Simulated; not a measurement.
# AsPb: a trial structure relaxed, part 2 of 2

Where does AsPb go from the start given, random cell with space group Cmc2_1 (No. 36)?

DFT PBE, scalar-relativistic, plane waves, PAW.

## (3) The relaxation

input.yaml reads:

```yaml
crystal:
  lattice:
    - [4.7071924928, 0.0, 0.0]
    - [-2.3535962464, 4.0765482793, 0.0]
    - [0.0, 0.0, 6.0082361776]
  atoms:
    - { symbol: As, position: [0.0, 0.0, 0.9685496948] }
    - { symbol: As, position: [0.0, 0.0, 0.4685496948] }
    - { symbol: Pb, position: [0.6666666667, 0.3333333333, 0.7473100975] }
    - { symbol: Pb, position: [0.3333333333, 0.6666666667, 0.2473100975] }
basis:
  ecutwfc: 420
kpoints:
  mp_grid: { grid: [12, 12, 8] }
hamiltonian:
  xc: pbe
scf:
  occupations: { method: gaussian, width: 0.1 }
output:
  forces: true
  stress: true
  eigenvalues: true
relax:
  adjacent_minimum: "off"
  f_tol: 0.01
  max_steps: 80
  cell: { stress_tol: 0.05 }
```

The run is started by

```console
$ dft run input.yaml --threads 1 --pin off --max-ram 2560MiB --backend cpu --events-out ev --progress --plain --runs-dir out
```

Output:

```text
Warning: RAYON_NUM_THREADS=1 ignored (pool sized by the plan → 1); use --threads N
[... 9 set-up lines as earlier in the session ...]
Crystal: 4 atoms, lattice volume = 115.293 Å³
Basis set: ecut = 420 eV, 2247 PW (Γ), exchange–correlation on 64×64×90 points (8 copies of the dense FFT grid, shifted against one another)
Bands: 35, of which v1, the nominal top of the filled ones, is band 29 counted from 1 (28 counted from 0)
Symmetry: 12 space group operations
Space group: P63mc (ITA 186), of the structure as read, at distance tolerance 4.9e-5 Å
k-points: 95 of 1152 (time reversal used)
[... 8 set-up lines as earlier in the session ...]
SCF iter   1: F=—  HF=-33524.818771 eV  |F-HF|=—  |Δ(HF+E_count)|=         —  Δρ=2.38e-3  dr2=1.19e-2  ethr=1.77e-3  ⟨swp⟩=6.8  Hψ=13562  notcnv=0  defer=1
preconditioner: auto → LDOS  [metal: Δε(μ)=0.058 eV  Ē_g=14.095 eV  σ=0.100 eV  W_gap=0.32  n_scr=22 (ndim 8)  ℏωp=21.3 eV  f_vac=0.037  D(μ)=1.20/eV (n_scr^D=2)  β→1.0]
SCF iter   2: F=—  HF=-33524.814234 eV  |F-HF|=—  |Δ(HF+E_count)|=   4.54e-3  Δρ=8.96e-4  dr2=1.02e-3  ethr=2.05e-5  ⟨swp⟩=2.0  Hψ=5903  notcnv=0  defer=2
SCF iter   3: F=—  HF=-33524.813798 eV  |F-HF|=—  |Δ(HF+E_count)|=   4.37e-4  Δρ=2.30e-4  dr2=7.54e-5  ethr=1.76e-6  ⟨swp⟩=2.0  Hψ=5961  notcnv=0  defer=3
SCF iter   4: F=—  HF=-33524.813729 eV  |F-HF|=—  |Δ(HF+E_count)|=   6.94e-5  Δρ=4.84e-5  dr2=3.25e-6  ethr=1.30e-7  ⟨swp⟩=2.0  Hψ=5959  notcnv=0  defer=3
SCF iter   5: F=—  HF=-33524.813716 eV  |F-HF|=—  |Δ(HF+E_count)|=   1.22e-5  Δρ=1.54e-5  dr2=4.51e-7  ethr=5.60e-9  ⟨swp⟩=2.0  Hψ=5000  notcnv=0  defer=3
SCF iter   6: F=-33524.813716 eV  HF=-33524.813716 eV  |F-HF|=5.81e-9  |Δ(HF+E_count)|=   5.11e-8  Δρ=3.01e-6  dr2=8.12e-9  ethr=1.72e-10  ⟨swp⟩=9.2  Hψ=15774  notcnv=0
SCF 1 converged in 6 iterations: F = -33524.813716 eV  dr2 = 8.12e-9
relax step   1: F+E_penalty+E_count = -33524.81371632 eV  Δ(F+E_penalty+E_count) = +0.000e0 eV  max|allowed force component| = 6.106e-2 eV/Å  Δτ_max = 0.0000 Å  P = +0.525 GPa  Ω = 115.293 Å³  (6 SCF iters, dr2 threshold 1.00e-7 eV, accepted)
Crystal: 4 atoms, lattice volume = 116.825 Å³
Basis set: ecut = 420 eV, 2257 PW (Γ), exchange–correlation on 64×64×90 points (8 copies of the dense FFT grid, shifted against one another)
[... 2 set-up lines as earlier in the session ...]
iter 1 solved again at ethr=2.47e-6 eV; its pass at ethr=3.10e-3 eV (dr2=1.43e-3 eV) is discarded
SCF iter   1: F=—  HF=-33524.847260 eV  |F-HF|=—  |Δ(HF+E_count)|=         —  Δρ=9.79e-4  dr2=1.47e-3  ethr=2.47e-6  ⟨swp⟩=2.1  Hψ=19891  notcnv=0
preconditioner: auto → LDOS  [metal: Δε(μ)=0.011 eV  Ē_g=14.073 eV  σ=0.100 eV  W_gap=0.06  n_scr=22 (ndim 8)  ℏωp=21.2 eV  f_vac=0.048  D(μ)=1.36/eV (n_scr^D=2)  β→1.0]
SCF iter   2: F=—  HF=-33524.847133 eV  |F-HF|=—  |Δ(HF+E_count)|=   1.27e-4  Δρ=4.04e-4  dr2=2.74e-4  ethr=2.47e-6  ⟨swp⟩=2.0  Hψ=5129  notcnv=0
SCF iter   3: F=—  HF=-33524.847043 eV  |F-HF|=—  |Δ(HF+E_count)|=   9.05e-5  Δρ=1.40e-4  dr2=2.85e-5  ethr=4.73e-7  ⟨swp⟩=2.0  Hψ=5167  notcnv=0
SCF iter   4: F=—  HF=-33524.847034 eV  |F-HF|=—  |Δ(HF+E_count)|=   8.80e-6  Δρ=2.78e-5  dr2=1.13e-6  ethr=4.91e-8  ⟨swp⟩=2.0  Hψ=6060  notcnv=0
SCF iter   5: F=-33524.847034 eV  HF=-33524.847034 eV  |F-HF|=3.13e-8  |Δ(HF+E_count)|=   2.53e-7  Δρ=8.02e-6  dr2=1.05e-7  ethr=6.90e-10  ⟨swp⟩=5.9  Hψ=14747  notcnv=0
SCF 2 converged in 5 iterations: F = -33524.847034 eV  dr2 = 1.05e-7
relax step   2: F+E_penalty+E_count = -33524.84703381 eV  Δ(F+E_penalty+E_count) = -3.332e-2 eV  max|allowed force component| = 3.562e-2 eV/Å  Δτ_max = 0.0094 Å  P = -0.158 GPa  Ω = 116.825 Å³  energy of the carried Pulay correction = -1.953e-4 eV  (5 SCF iters, dr2 threshold 4.00e-7 eV, accepted)
Crystal: 4 atoms, lattice volume = 115.226 Å³
Basis set: ecut = 420 eV, 2239 PW (Γ), exchange–correlation on 64×64×90 points (8 copies of the dense FFT grid, shifted against one another)
iter 1 solved again at ethr=6.19e-6 eV; its pass at ethr=3.10e-3 eV (dr2=3.59e-3 eV) is discarded
SCF iter   1: F=—  HF=-33524.850182 eV  |F-HF|=—  |Δ(HF+E_count)|=         —  Δρ=1.43e-3  dr2=4.10e-3  ethr=6.19e-6  ⟨swp⟩=2.0  Hψ=19723  notcnv=0
preconditioner: auto → LDOS  [metal: Δε(μ)=0.012 eV  Ē_g=14.122 eV  σ=0.100 eV  W_gap=0.06  n_scr=22 (ndim 8)  ℏωp=21.3 eV  f_vac=0.044  D(μ)=1.24/eV (n_scr^D=2)  β→1.0]
SCF iter   2: F=—  HF=-33524.849257 eV  |F-HF|=—  |Δ(HF+E_count)|=   9.25e-4  Δρ=6.95e-4  dr2=1.21e-3  ethr=6.19e-6  ⟨swp⟩=3.0  Hψ=6278  notcnv=0
SCF iter   3: F=—  HF=-33524.848895 eV  |F-HF|=—  |Δ(HF+E_count)|=   3.61e-4  Δρ=1.16e-4  dr2=2.01e-5  ethr=2.09e-6  ⟨swp⟩=2.0  Hψ=5516  notcnv=0
SCF iter   4: F=—  HF=-33524.848867 eV  |F-HF|=—  |Δ(HF+E_count)|=   2.79e-5  Δρ=3.25e-5  dr2=8.20e-7  ethr=3.47e-8  ⟨swp⟩=2.0  Hψ=6088  notcnv=0
SCF iter   5: F=-33524.848867 eV  HF=-33524.848867 eV  |F-HF|=5.01e-8  |Δ(HF+E_count)|=   2.35e-7  Δρ=1.14e-5  dr2=1.09e-7  ethr=6.90e-10  ⟨swp⟩=6.7  Hψ=17158  notcnv=0
SCF 3 converged in 5 iterations: F = -33524.848867 eV  dr2 = 1.09e-7
relax step   3: F+E_penalty+E_count = -33524.84886720 eV  Δ(F+E_penalty+E_count) = -1.833e-3 eV  max|allowed force component| = 3.239e-2 eV/Å  Δτ_max = 0.0127 Å  P = +0.487 GPa  Ω = 115.226 Å³  energy of the carried Pulay correction = +8.587e-6 eV  (5 SCF iters, dr2 threshold 4.00e-7 eV, accepted)
Crystal: 4 atoms, lattice volume = 116.443 Å³
iter 1 solved again at ethr=1.47e-6 eV; its pass at ethr=3.10e-3 eV (dr2=8.50e-4 eV) is discarded
SCF iter   1: F=—  HF=-33524.855935 eV  |F-HF|=—  |Δ(HF+E_count)|=         —  Δρ=6.39e-4  dr2=8.68e-4  ethr=1.47e-6  ⟨swp⟩=2.1  Hψ=19741  notcnv=0
preconditioner: auto → LDOS  [metal: Δε(μ)=0.047 eV  Ē_g=14.093 eV  σ=0.100 eV  W_gap=0.25  n_scr=22 (ndim 8)  ℏωp=21.2 eV  f_vac=0.045  D(μ)=1.30/eV (n_scr^D=2)  β→1.0]
SCF iter   2: F=—  HF=-33524.855730 eV  |F-HF|=—  |Δ(HF+E_count)|=   2.05e-4  Δρ=2.90e-4  dr2=2.21e-4  ethr=1.47e-6  ⟨swp⟩=2.9  Hψ=5412  notcnv=0
SCF iter   3: F=—  HF=-33524.855648 eV  |F-HF|=—  |Δ(HF+E_count)|=   8.23e-5  Δρ=4.26e-5  dr2=3.15e-6  ethr=3.81e-7  ⟨swp⟩=2.0  Hψ=6000  notcnv=0
SCF iter   4: F=-33524.855646 eV  HF=-33524.855646 eV  |F-HF|=8.38e-8  |Δ(HF+E_count)|=   1.62e-6  Δρ=1.29e-5  dr2=1.31e-7  ethr=6.90e-10  ⟨swp⟩=7.1  Hψ=18063  notcnv=0
SCF 4 converged in 4 iterations: F = -33524.855646 eV  dr2 = 1.31e-7
relax step   4: F+E_penalty+E_count = -33524.85564601 eV  Δ(F+E_penalty+E_count) = -6.779e-3 eV  max|allowed force component| = 2.677e-2 eV/Å  Δτ_max = 0.0067 Å  P = -0.041 GPa  Ω = 116.443 Å³  energy of the carried Pulay correction = -1.468e-4 eV  (4 SCF iters, dr2 threshold 4.00e-7 eV, accepted)
Crystal: 4 atoms, lattice volume = 116.107 Å³
Basis set: ecut = 420 eV, 2227 PW (Γ), exchange–correlation on 64×64×90 points (8 copies of the dense FFT grid, shifted against one another)
iter 1 solved again at ethr=6.01e-6 eV; its pass at ethr=3.10e-3 eV (dr2=3.49e-3 eV) is discarded
SCF iter   1: F=—  HF=-33524.859010 eV  |F-HF|=—  |Δ(HF+E_count)|=         —  Δρ=1.79e-3  dr2=3.55e-3  ethr=6.01e-6  ⟨swp⟩=2.2  Hψ=16495  notcnv=0
preconditioner: auto → LDOS  [metal: Δε(μ)=0.026 eV  Ē_g=14.095 eV  σ=0.100 eV  W_gap=0.15  n_scr=22 (ndim 8)  ℏωp=21.2 eV  f_vac=0.045  D(μ)=1.13/eV (n_scr^D=2)  β→1.0]
SCF iter   2: F=—  HF=-33524.859140 eV  |F-HF|=—  |Δ(HF+E_count)|=   1.31e-4  Δρ=9.57e-4  dr2=1.31e-3  ethr=6.01e-6  ⟨swp⟩=2.1  Hψ=6032  notcnv=0
SCF iter   3: F=—  HF=-33524.858677 eV  |F-HF|=—  |Δ(HF+E_count)|=   4.64e-4  Δρ=2.54e-4  dr2=9.50e-5  ethr=2.25e-6  ⟨swp⟩=2.0  Hψ=5133  notcnv=0
SCF iter   4: F=—  HF=-33524.858636 eV  |F-HF|=—  |Δ(HF+E_count)|=   4.13e-5  Δρ=5.13e-5  dr2=3.38e-6  ethr=1.64e-7  ⟨swp⟩=2.1  Hψ=5560  notcnv=0
SCF iter   5: F=—  HF=-33524.858634 eV  |F-HF|=—  |Δ(HF+E_count)|=   1.41e-6  Δρ=1.13e-5  dr2=1.25e-7  ethr=5.83e-9  ⟨swp⟩=2.0  Hψ=6083  notcnv=0
SCF iter   6: F=-33524.858634 eV  HF=-33524.858634 eV  |F-HF|=3.05e-8  |Δ(HF+E_count)|=   1.13e-8  Δρ=5.26e-6  dr2=1.20e-8  ethr=7.72e-11  ⟨swp⟩=6.0  Hψ=16533  notcnv=0
SCF 5 converged in 6 iterations: F = -33524.858634 eV  dr2 = 1.20e-8
relax step   5: F+E_penalty+E_count = -33524.85863415 eV  Δ(F+E_penalty+E_count) = -2.988e-3 eV  max|allowed force component| = 4.930e-3 eV/Å  Δτ_max = 0.0476 Å  P = +0.059 GPa  Ω = 116.107 Å³  energy of the carried Pulay correction = -1.042e-4 eV  (6 SCF iters, dr2 threshold 4.48e-8 eV, accepted)
Crystal: 4 atoms, lattice volume = 116.246 Å³
iter 1 solved again at ethr=1.89e-7 eV; its pass at ethr=3.10e-3 eV (dr2=1.09e-4 eV) is discarded
SCF iter   1: F=—  HF=-33524.858772 eV  |F-HF|=—  |Δ(HF+E_count)|=         —  Δρ=3.12e-4  dr2=1.09e-4  ethr=1.89e-7  ⟨swp⟩=2.9  Hψ=16863  notcnv=0
preconditioner: auto → LDOS  [metal: Δε(μ)=0.021 eV  Ē_g=14.094 eV  σ=0.100 eV  W_gap=0.12  n_scr=22 (ndim 8)  ℏωp=21.2 eV  f_vac=0.045  D(μ)=1.12/eV (n_scr^D=2)  β→1.0]
SCF iter   2: F=—  HF=-33524.858778 eV  |F-HF|=—  |Δ(HF+E_count)|=   5.90e-6  Δρ=1.70e-4  dr2=4.14e-5  ethr=1.88e-7  ⟨swp⟩=2.1  Hψ=5339  notcnv=0
SCF iter   3: F=—  HF=-33524.858744 eV  |F-HF|=—  |Δ(HF+E_count)|=   3.37e-5  Δρ=4.52e-5  dr2=3.01e-6  ethr=7.13e-8  ⟨swp⟩=2.0  Hψ=5132  notcnv=0
SCF iter   4: F=—  HF=-33524.858745 eV  |F-HF|=—  |Δ(HF+E_count)|=   4.73e-7  Δρ=8.85e-6  dr2=1.02e-7  ethr=5.19e-9  ⟨swp⟩=2.0  Hψ=5074  notcnv=0
SCF iter   5: F=-33524.858745 eV  HF=-33524.858745 eV  |F-HF|=5.24e-10  |Δ(HF+E_count)|=   2.31e-8  Δρ=1.74e-6  dr2=2.50e-9  ethr=2.36e-11  ⟨swp⟩=5.6  Hψ=15645  notcnv=0
SCF 6 converged in 5 iterations: F = -33524.858745 eV  dr2 = 2.50e-9
relax step   6: F+E_penalty+E_count = -33524.85874475 eV  Δ(F+E_penalty+E_count) = -1.106e-4 eV  max|allowed force component| = 8.558e-4 eV/Å  Δτ_max = 0.0083 Å  P = +0.001 GPa  Ω = 116.246 Å³  energy of the carried Pulay correction = -1.219e-4 eV  (5 SCF iters, dr2 threshold 1.37e-8 eV, accepted)
Basis set: ecut = 420 eV, 2239 PW (Γ), exchange–correlation on 72×72×80 points (8 copies of the dense FFT grid, shifted against one another)
Initial wavefunctions: pseudopotential atomic-orbital guess (no wavefunctions were taken with the density)
iter 1 solved again at ethr=1.31e-7 eV; its pass at ethr=3.10e-3 eV (dr2=7.59e-5 eV) is discarded
SCF iter   1: F=—  HF=-33524.858912 eV  |F-HF|=—  |Δ(HF+E_count)|=         —  Δρ=4.40e-5  dr2=2.57e-7  ethr=1.31e-7  ⟨swp⟩=3.2  Hψ=22231  notcnv=0
SCF iter   2: F=—  HF=-33524.858925 eV  |F-HF|=—  |Δ(HF+E_count)|=   1.34e-5  Δρ=4.08e-6  dr2=1.34e-8  ethr=4.42e-10  ⟨swp⟩=2.0  Hψ=6088  notcnv=0
SCF iter   3: F=—  HF=-33524.858925 eV  |F-HF|=—  |Δ(HF+E_count)|=   1.25e-8  Δρ=1.80e-6  dr2=3.86e-9  ethr=2.32e-11  ⟨swp⟩=2.0  Hψ=6099  notcnv=0
SCF iter   4: F=—  HF=-33524.858925 eV  |F-HF|=—  |Δ(HF+E_count)|=   3.26e-9  Δρ=6.56e-7  dr2=4.06e-10  ethr=6.65e-12  ⟨swp⟩=2.0  Hψ=6085  notcnv=0
SCF iter   5: F=-33524.858925 eV  HF=-33524.858925 eV  |F-HF|=1.46e-11  |Δ(HF+E_count)|=  3.27e-10  Δρ=9.24e-8  dr2=8.90e-12  ethr=1.00e-12  ⟨swp⟩=3.9  Hψ=14877  notcnv=0
SCF 7 converged in 5 iterations: F = -33524.858925 eV  dr2 = 8.90e-12
relax step   7: F+E_penalty+E_count = -33524.85892522 eV  Δ(F+E_penalty+E_count) = -1.805e-4 eV  max|allowed force component| = 8.596e-4 eV/Å  Δτ_max = 0.0000 Å  P = +0.001 GPa  Ω = 116.246 Å³  stress off target by 3.39e-3 GPa  SCF on the basis re-selected at this cell (its energy is not comparable with the rows above)  (5 SCF iters)
basis re-selected at this cell: Δ(F+E_penalty+E_count) = -1.805e-4 eV, ΔP = +0.001 GPa vs the last step (what re-selecting the basis moved, of the pressure what is left beyond the Pulay correction that the steps carried, after the strain that the cell walked since its last selection, with what the two solves' SCF thresholds leave and, on support functions, any second-order correction that the steps lacked; it is no measure of the basis error at this ecutwfc). The dense FFT grid was sized anew with the basis: this SCF ran on 36×36×40 points, the steps before it on 32×32×45, so part of this shift can come from that change (see relax.cell in the input reference). This SCF's stress stands 3.39e-3 GPa from its target on what of the cell is left free (relax.cell.stress_tol is 5.00e-2 GPa) and its largest allowed force component is 8.60e-4 eV/Å (relax.f_tol is 1.00e-2 eV/Å): within both
SCF converged after 5 iterations
Free energy (F): -33524.858925 eV
Harris-Foulkes:  -33524.858925 eV  (|F-HF|=1.46e-11)
Internal energy: -33524.853340 eV  (E = F + TS)
E sigma→0 (E₀):  -33524.856133 eV
Entropy (-TS):   -0.005585 eV (-1.396 meV/atom)
Fermi energy:    9.084286 eV
--- Per-component energies (eV) ---
  E_band       = -617.016899
  E_kinetic    = 779.309107
  E_local      = -6033.119206  (includes V_loc(G=0)·N_el)
  E_nonlocal   = -642.576515
  E_hartree    = 2950.407452
  E_xc         = -599.467939
  E_vxc        = -422.393571  (∫ρ·V_xc dr)
  E_paw        = -24477.723831  (= ΣΔE_a)
  E_vpaw       = -199.052004  (= ΣTr[D̂ρ^β])
  E_aug_tail   = 0.000111  (compensation charges beyond the density's cutoff)
  E_ewald      = -5501.682518
  E_smearing   = -0.005585  (= −TS)
  E_closure    = -0.000000  (closes the sum)
  Σ components = -33524.858925   (vs F -33524.858925, Δ=0.00e0)
--- Forces (eV/Å), atoms counted from 1 ---
  atom   1  As    -0.00000000    -0.00000000     0.00085968
  atom   2  As    -0.00000000     0.00000000     0.00085968
  atom   3  Pb    -0.00000000     0.00000000    -0.00085956
  atom   4  Pb     0.00000000    -0.00000000    -0.00085956
  max |Σ_I F_I| component: 2.35e-7 eV/Å
--- Stress (GPa, compression-positive) ---
        0.003390       0.000000      -0.000000
        0.000000       0.003390      -0.000000
       -0.000000      -0.000000      -0.002708
  P = ⅓ Tr σ = 0.0014 GPa (0.014 kbar)
--- Band table (eV; the first three rows and the last of 95) ---
  k-point 0: bands = ["-26.3927", "-26.3560", "-26.3560", "-26.3436", "-26.3411", "-26.3411", "-26.2860", "-26.2860", "-26.2846", "-26.2846", "-7.9317", "-7.9317", "-7.9276", "-7.9276", "-7.9208", "-7.9131", "-7.9131", "-7.8884", "-7.8700", "-7.8700", "-3.5431", "-0.1460", "1.0261", "2.4992", "6.5625", "6.5625", "6.6577", "9.1556", "9.1556", "9.2827", "9.2827", "9.4970", "12.2837", "13.5149", "13.5149"]
  k-point 1: bands = ["-26.3909", "-26.3554", "-26.3554", "-26.3455", "-26.3417", "-26.3417", "-26.2859", "-26.2859", "-26.2846", "-26.2846", "-7.9405", "-7.9405", "-7.9194", "-7.9170", "-7.9170", "-7.9160", "-7.9160", "-7.8894", "-7.8690", "-7.8690", "-3.4776", "-0.5853", "1.4607", "2.5259", "6.6180", "6.6180", "6.6802", "8.7827", "8.7827", "9.6105", "9.6188", "9.6188", "11.7510", "13.1600", "13.1600"]
  k-point 2: bands = ["-26.3855", "-26.3538", "-26.3538", "-26.3508", "-26.3433", "-26.3433", "-26.2858", "-26.2858", "-26.2848", "-26.2848", "-7.9467", "-7.9467", "-7.9261", "-7.9261", "-7.9155", "-7.9015", "-7.9015", "-7.8926", "-7.8683", "-7.8683", "-3.2816", "-1.2861", "2.0980", "2.5963", "6.7826", "6.7826", "6.8404", "8.3144", "8.3144", "9.9258", "10.0222", "10.0222", "10.6209", "12.4527", "12.4527"]
  k-point 94: bands = ["-26.3681", "-26.3681", "-26.3486", "-26.3486", "-26.3485", "-26.3485", "-26.2852", "-26.2852", "-26.2852", "-26.2852", "-7.9302", "-7.9302", "-7.9199", "-7.9199", "-7.9143", "-7.9143", "-7.9086", "-7.9086", "-7.8800", "-7.8800", "-1.3728", "-1.3728", "0.6006", "0.6006", "4.9587", "4.9587", "8.3172", "8.3172", "9.4690", "9.4690", "11.5844", "11.5844", "12.0509", "12.0509", "13.3106"]
--- Relaxed structure (6 steps of the walk, 6 accepted, 1 SCFs on fresh bases) ---
  F+E_penalty+E_count = -33524.85892522 eV   max|allowed force component| = 8.596e-4 eV/Å   (the final SCF, on the basis selected at the relaxed cell)
  cell:  # Å, volume = 116.2463 Å³
    - [4.814663054561836, 0.0, -9.623780432923159e-34]
    - [-2.407331527280918, 4.169620515912933, 4.744677004079684e-34]
    - [-1.228374362225155e-33, -9.906244856654475e-36, 5.7905075328910245]
  atoms:
    - { symbol: As, position: [3.1108440319112315e-34, 2.5393722193078828e-34, 0.9826375523808737] }
    - { symbol: As, position: [2.3599852584333367e-34, 4.921263990906752e-35, 0.48263755238087347] }
    - { symbol: Pb, position: [0.6666666666666667, 0.3333333333333333, 0.7332222399191264] }
    - { symbol: Pb, position: [0.3333333333333333, 0.6666666666666667, 0.2332222399191264] }
```

Run time: 5.1 min. Hardware: 1 thread of Arm Neoverse V2, shared host; peak memory 0.56 GiB.

The steps of the relaxation:

```
step  energy from step 1 (eV/cell)  largest force component (eV/Å)  pressure (GPa)  volume (Å³)
   1                        0.0000                          0.0611            0.53       115.29
   2                       -0.0333                          0.0356           -0.16       116.82
   3                       -0.0352                          0.0324            0.49       115.23
   4                       -0.0419                          0.0268           -0.04       116.44
   5                       -0.0449                          0.0049            0.06       116.11
   6                       -0.0450                          0.0009            0.00       116.25
   7                       -0.0452                          0.0009            0.00       116.25
```

Step 1 is the start. Step 7 repeats the geometry before it on a plane-wave basis chosen anew for that cell, so its energy need not be comparable with the rows above.

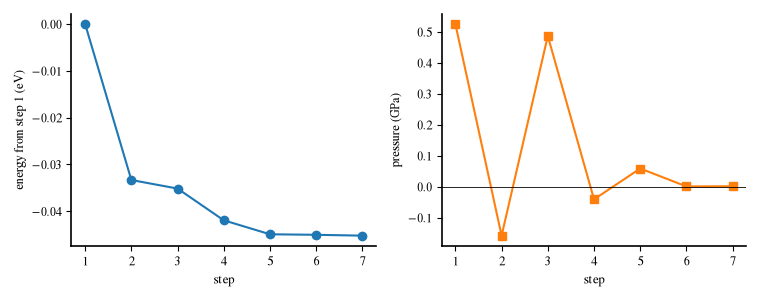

Energy and pressure along the relaxation.

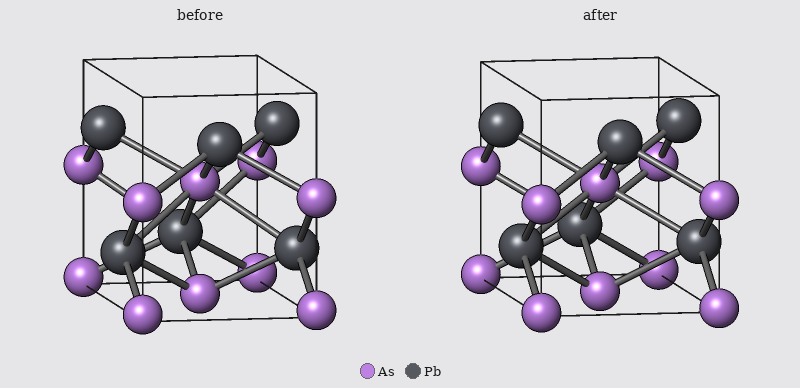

The structure before (left) and after (right) the relaxation, drawn at the same scale.

|  | before | after | change |
| --- | --- | --- | --- |
| a (Å) | 4.707 | 4.815 | +2.3 % |
| b (Å) | 4.707 | 4.815 | +2.3 % |
| c (Å) | 6.008 | 5.791 | -3.6 % |
| volume (Å³/atom) | 28.82 | 29.06 | +0.8 % |
| shortest distance (Å) | 3.004 | 2.895 | -3.6 % |
| space group (0.01 Å) | P6_3mc | P6_3/mmc | changed |

The run keeps the 12 symmetry operations of the start, so it could not have lowered the symmetry.

## (4) Variant: ecutwfc left out

input.yaml reads:

```yaml
crystal:
  lattice:
    - [4.8146630546, 0.0, 0.0]
    - [-2.4073315273, 4.1696205159, 0.0]
    - [0.0, 0.0, 5.7905075329]
  atoms:
    - { symbol: As, position: [0.0, 0.0, 0.9826375524] }
    - { symbol: As, position: [0.0, 0.0, 0.4826375524] }
    - { symbol: Pb, position: [0.6666666667, 0.3333333333, 0.7332222399] }
    - { symbol: Pb, position: [0.3333333333, 0.6666666667, 0.2332222399] }
kpoints:
  mp_grid: { grid: [12, 12, 8] }
hamiltonian:
  xc: pbe
scf:
  occupations: { method: gaussian, width: 0.1 }
output:
  forces: true
  eigenvalues: true
  stress: true
```

The run is started by

```console
$ dft run input.yaml --threads 1 --pin off --max-ram 2560MiB --backend cpu --events-out ev --progress --plain --runs-dir out
```

Output, cut to the lines that bear on the results:

```text
Warning: RAYON_NUM_THREADS=1 ignored (pool sized by the plan → 1); use --threads N
[...]
[... 4 set-up lines as earlier in the session ...]
[...]
Crystal: 4 atoms, lattice volume = 116.246 Å³
[...]
--- Forces (eV/Å), atoms counted from 1 ---
  atom   1  As     0.00000000    -0.00000000     0.00085941
  atom   2  As     0.00000000     0.00000000     0.00085941
  atom   3  Pb     0.00000000     0.00000000    -0.00085940
  atom   4  Pb     0.00000000     0.00000000    -0.00085940
[...]
--- Stress (GPa, compression-positive) ---
        0.003396      -0.000000       0.000000
       -0.000000       0.003396       0.000000
        0.000000      -0.000000      -0.002711
  P = ⅓ Tr σ = 0.0014 GPa (0.014 kbar)
--- Band table (eV; the first three rows and the last of 95) ---
[...]
```

Wall time 36 s (1 thread of Arm Neoverse V2, shared host); peak memory 0.53 GiB.

| run | ending | energy change | pressure (GPa) | gap (eV) | force (eV/Å) | cycles | time |
| --- | --- | --- | --- | --- | --- | --- | --- |
| step 3 | converged | 0 | 0.0 | 0.00 | 0.00 | - | 5.1 min |
| variant | converged | 0.0 meV/atom | 0.0 | 0.00 | 0.00 | 6 | 36 s |

The changed keys (ecutwfc) make no visible difference here (energy 0.0 meV/atom).

## (5) Results

The summary covers parts 1 to 2. Changes of volume or cell count from the first structure of part 1.

Formation energies count from the elements, computed with the same settings in runs not shown here.

| quantity | value |
| --- | --- |
| cell | a = 4.815 Å, b = 4.815 Å, c = 5.791 Å, α = 90.00°, β = 90.00°, γ = 120.00° |
| space group | P6_3/mmc (No. 194) |
| volume | 29.06 Å³/atom |
| gap on the mesh | none (metal) |
| formation energy from the elements | +0.060 eV/atom |

The structure ended in another space group than at the start: Cmc2_1 to P6_3/mmc. The formation energy of +0.06 eV/atom is positive, so the elements lie lower than this structure; another structure of the compound can lie lower. The runs treat Pb without spin-orbit coupling.
